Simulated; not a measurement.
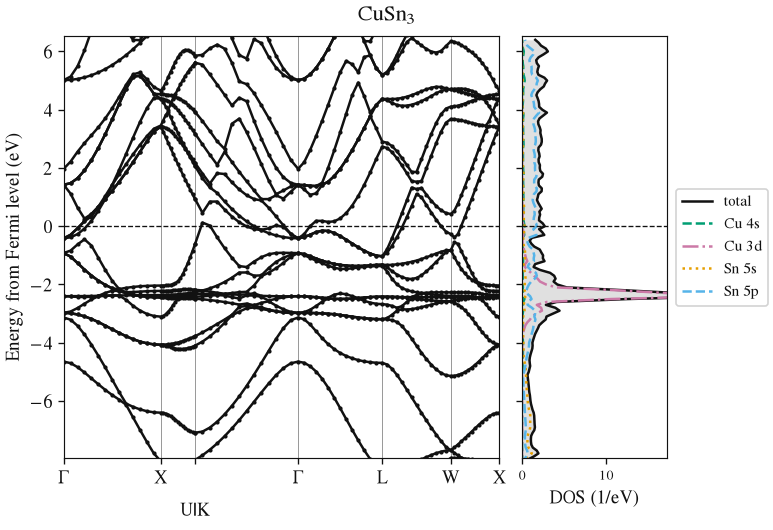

What does this figure show?

Band structure and density of states of CuSn$_{3}$, space group Fm-3m, 4 atoms in the cell. DFT PBE, scalar-relativistic, plane waves, PAW, no spin polarisation, 12×12×12 k mesh, 420 eV cutoff, Gaussian smearing of 0.1 eV. Energies are counted from the Fermi level. The partial curves are projected on Löwdin-orthogonalised atomic shells.

A metal: 4 bands cross the Fermi level along this path. Bands cross the Fermi level on Γ–X, K–Γ, Γ–L, L–W and W–X, and not on X–U. At Γ the nearest levels lie 0.42 eV below and 1.42 eV above the Fermi level. The density of states at the Fermi level is about 2.3 per eV and cell (mean within 0.25 eV), or 0.59 per atom.

The structure is an invented one, so it need not be a known or stable phase.

The PBE single point behind this (4 atoms in its input) needed 2.7 min of wall time on one thread of AMD EPYC 7571, with a peak memory of 0.61 GiB. The host was shared, and the program was a development build.
